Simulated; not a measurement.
# States layer by layer in three layers of 2H-MoTe₂

The density of states of three layers of 2H-MoTe₂, projected onto the atoms of each layer (PBE-D3(BJ), 24 × 24 k-points in the plane). Symbols along the top name the layers, the dashed line is the valence edge. The brightest or darkest 1 % of values share one colour.

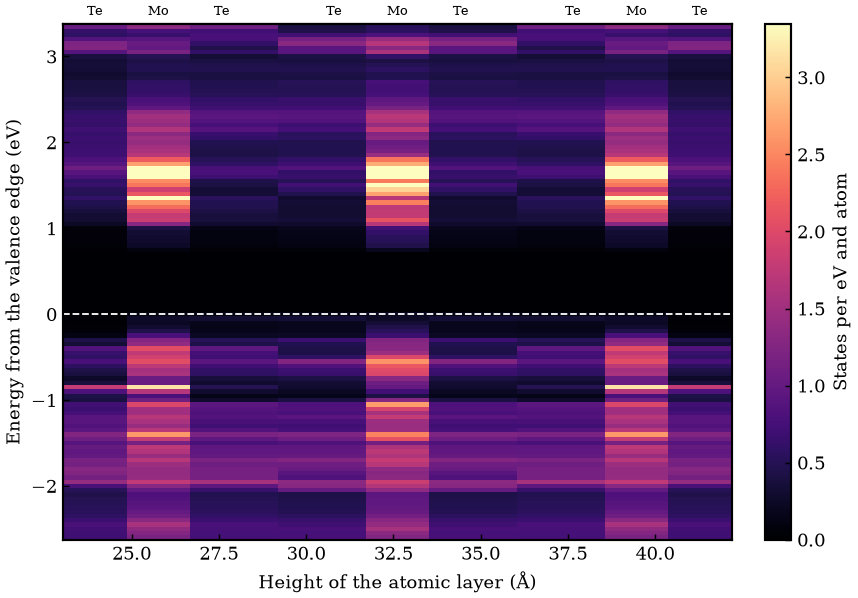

On this mesh of k-points the gap is 0.74 eV, and no layer has states in it. In the top 1 eV of the valence band the Mo layers at 25.8 and 39.5 Å have the most states per atom (1.19 per eV), in the lowest 1 eV of the conduction band the Mo layers at 25.8, 32.6 and 39.5 Å (1.86). Spin–orbit coupling is left out.

Values given without a source come from calculations.

Cost of the run (SCF, bands and DOS, PBE-D3(BJ), Te2Mo, 9 atoms, k-mesh 24×24×1, cutoff 420 eV): 3.9 min of wall time on 4 threads of Arm Neoverse V2, shared host.
